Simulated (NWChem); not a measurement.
# Energy and gradient calculation, with input and output: Si2H3F3

The run: energy and gradient calculation of Si2H3F3. Method and program: HF/def2-SVP, RHF (NWChem 7.3.0).

The geometry comes from this level: PBE0-D4/def2-TZVP.

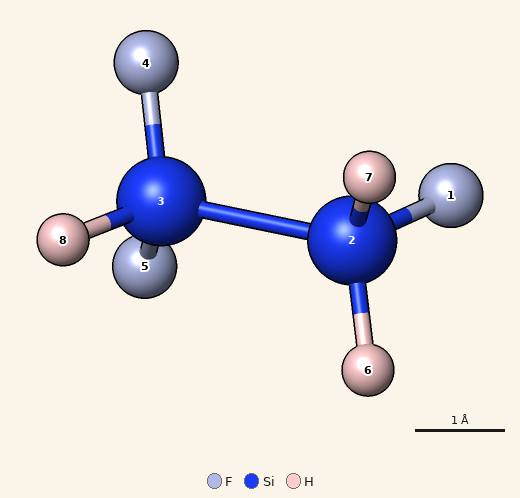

*The structure as given in the input (ball-and-stick view, seen at a tilt; atoms are numbered from 1 in the order of the input).*

Input file:
```
echo
start sp
memory stack 880 mb heap 220 mb global 1100 mb
geometry noautosym nocenter noautoz
 F    -1.752500   -0.043100    1.476300
 Si   -0.254300    0.392800    1.115300
 Si    0.291500   -0.342300   -1.054400
 F     0.153800   -1.925100   -1.140300
 F    -0.725000    0.280100   -2.108500
 H    -0.160100    1.872900    1.192400
 H     0.668000   -0.214800    2.108000
 H     1.663600    0.013900   -1.488500
end
basis spherical bse
 * library def2-SVP
end
scf
 thresh 1e-08
 maxiter 80
 print low
end
task scf gradient
```

Command:
```bash
nwchem sp.nw > sp.out
```

Output:
```
============================== echo of input deck ==============================
echo
start sp
memory stack 880 mb heap 220 mb global 1100 mb
geometry noautosym nocenter noautoz
 F    -1.752500   -0.043100    1.476300
 Si   -0.254300    0.392800    1.115300
 Si    0.291500   -0.342300   -1.054400
 F     0.153800   -1.925100   -1.140300
 F    -0.725000    0.280100   -2.108500
 H    -0.160100    1.872900    1.192400
 H     0.668000   -0.214800    2.108000
 H     1.663600    0.013900   -1.488500
end
basis spherical bse
 * library def2-SVP
end
scf
 thresh 1e-08
 maxiter 80
 print low
end
task scf gradient
================================================================================

             Northwest Computational Chemistry Package (NWChem) 7.3.0
             --------------------------------------------------------

           Job information
           ---------------

    nwchem branch   = 7.3.0
    use scalapack   = T
    input           = sp.nw
    prefix          = sp.
    data base       = ./sp.db
    status          = startup
    nproc           =        1

           Memory information
           ------------------

    heap     =     28835840 doubles =      220.0 Mbytes
    stack    =    115343357 doubles =      880.0 Mbytes
    global   =    144179200 doubles =     1100.0 Mbytes (distinct from heap & stack)
    total    =    288358397 doubles =     2200.0 Mbytes
    verify   = yes
    hardfail = no

           Directory information
           ---------------------

  0 permanent = .
  0 scratch   = .

                                NWChem Input Module
                                -------------------

 Scaling coordinates for geometry "geometry" by  1.889725989
 (inverse scale =  0.529177249)

                             Geometry "geometry" -> ""
                             -------------------------

 Output coordinates in angstroms (scale by  1.889725989 to convert to a.u.)

  No.       Tag          Charge          X              Y              Z
 ---- ---------------- ---------- -------------- -------------- --------------
    1 F                    9.0000    -1.75250000    -0.04310000     1.47630000
    2 Si                  14.0000    -0.25430000     0.39280000     1.11530000
    3 Si                  14.0000     0.29150000    -0.34230000    -1.05440000
    4 F                    9.0000     0.15380000    -1.92510000    -1.14030000
    5 F                    9.0000    -0.72500000     0.28010000    -2.10850000
    6 H                    1.0000    -0.16010000     1.87290000     1.19240000
    7 H                    1.0000     0.66800000    -0.21480000     2.10800000
    8 H                    1.0000     1.66360000     0.01390000    -1.48850000

      Atomic Mass
      -----------

      F                 18.998400
      Si                27.976930
      H                  1.007825

 Effective nuclear repulsion energy (a.u.)     306.2093709270

            Nuclear Dipole moment (a.u.)
            ----------------------------
        X                 Y               Z
 ---------------- ---------------- ----------------
   -34.4326972379   -24.2147598451   -25.1106789363

            XYZ format geometry
            -------------------
     8
 geometry
 F                    -1.75250000    -0.04310000     1.47630000
 Si                   -0.25430000     0.39280000     1.11530000
 Si                    0.29150000    -0.34230000    -1.05440000
 F                     0.15380000    -1.92510000    -1.14030000
 F                    -0.72500000     0.28010000    -2.10850000
 H                    -0.16010000     1.87290000     1.19240000
 H                     0.66800000    -0.21480000     2.10800000
 H                     1.66360000     0.01390000    -1.48850000

 ==============================================================================
                                internuclear distances
 ------------------------------------------------------------------------------
       center one      |      center two      | atomic units |  angstroms
 ------------------------------------------------------------------------------
    2 Si               |   1 F                |     3.02647  |     1.60154
    3 Si               |   2 Si               |     4.45024  |     2.35497
    4 F                |   3 Si               |     3.00674  |     1.59110
    5 F                |   3 Si               |     3.00685  |     1.59116
    6 H                |   2 Si               |     2.80643  |     1.48510
    7 H                |   2 Si               |     2.80627  |     1.48501
    8 H                |   3 Si               |     2.80163  |     1.48256
 ------------------------------------------------------------------------------
                         number of included internuclear distances:          7
 ==============================================================================

 ==============================================================================
                                 internuclear angles
 ------------------------------------------------------------------------------
        center 1       |       center 2       |       center 3       |  degrees
 ------------------------------------------------------------------------------
    1 F                |   2 Si               |   3 Si               |   109.85
    1 F                |   2 Si               |   6 H                |   108.60
    1 F                |   2 Si               |   7 H                |   108.60
    3 Si               |   2 Si               |   6 H                |   110.13
    3 Si               |   2 Si               |   7 H                |   110.13
    6 H                |   2 Si               |   7 H                |   109.49
    2 Si               |   3 Si               |   4 F                |   109.89
    2 Si               |   3 Si               |   5 F                |   109.89
    2 Si               |   3 Si               |   8 H                |   114.16
    4 F                |   3 Si               |   5 F                |   107.34
    4 F                |   3 Si               |   8 H                |   107.66
    5 F                |   3 Si               |   8 H                |   107.66
 ------------------------------------------------------------------------------
                            number of included internuclear angles:         12
 ==============================================================================

 Summary of "ao basis" -> "" (spherical)
 ------------------------------------------------------------------------------
       Tag                 Description            Shells   Functions and Types
 ---------------- ------------------------------  ------  ---------------------
 *                          def2-SVP                  on all atoms

                      Basis "ao basis" -> "ao basis" (spherical)
                      -----
  [basis functions not shown]

 Summary of "ao basis" -> "ao basis" (spherical)
 ------------------------------------------------------------------------------
       Tag                 Description            Shells   Functions and Types
 ---------------- ------------------------------  ------  ---------------------
 F                          def2-SVP                 6       14   3s2p1d
 Si                         def2-SVP                 8       18   4s3p1d
 H                          def2-SVP                 3        5   2s1p

                                 NWChem SCF Module
                                 -----------------

  ao basis        = "ao basis"
  functions       =    93
  atoms           =     8
  closed shells   =    29
  open shells     =     0
  charge          =   0.00
  wavefunction    = RHF
  input vectors   = atomic
  output vectors  = ./sp.movecs
  use symmetry    = F
  symmetry adapt  = F

 Forming initial guess at       0.0s

 Starting SCF solution at       0.1s

       Final RHF  results
       ------------------

         Total SCF energy =   -877.669479433838
      One-electron energy =  -1831.487680057052
      Two-electron energy =    647.608829696186
 Nuclear repulsion energy =    306.209370927029

        Time for solution =      4.8s

                              NWChem Gradients Module
                              -----------------------

                         RHF ENERGY GRADIENTS

    atom               coordinates                        gradient
                 x          y          z           x          y          z
   1 F      -3.311745  -0.081447   2.789802    0.007607   0.002548  -0.001079
   2 Si     -0.480557   0.742284   2.107611   -0.010695  -0.005169  -0.002047
   3 Si      0.550855  -0.646853  -1.992527   -0.011014  -0.005957  -0.003463
   4 F       0.290640  -3.637912  -2.154855    0.001279   0.008647   0.000432
   5 F      -1.370051   0.529312  -3.984487    0.005934  -0.003096   0.005565
   6 H      -0.302545   3.539268   2.253309    0.000359   0.003378   0.000387
   7 H       1.262337  -0.405913   3.983542    0.002144  -0.001154   0.002358
   8 H       3.143748   0.026267  -2.812857    0.004386   0.000804  -0.002154

 Task  times  cpu:        5.8s     wall:        5.8s
 Total times  cpu:        5.9s     wall:        5.9s
```

Results in brief:

| quantity | value |
| --- | --- |
| outcome | converged |
| total energy | −877.669479 hartree |
| basis functions | 93 |
| largest force | 0.668 eV/Å |
| hardware | 1 thread of AMD EPYC (Zen 5), 16 GiB of memory available, shared host |
| wall time | 6.6 s |
| peak memory | 0.1 GiB |
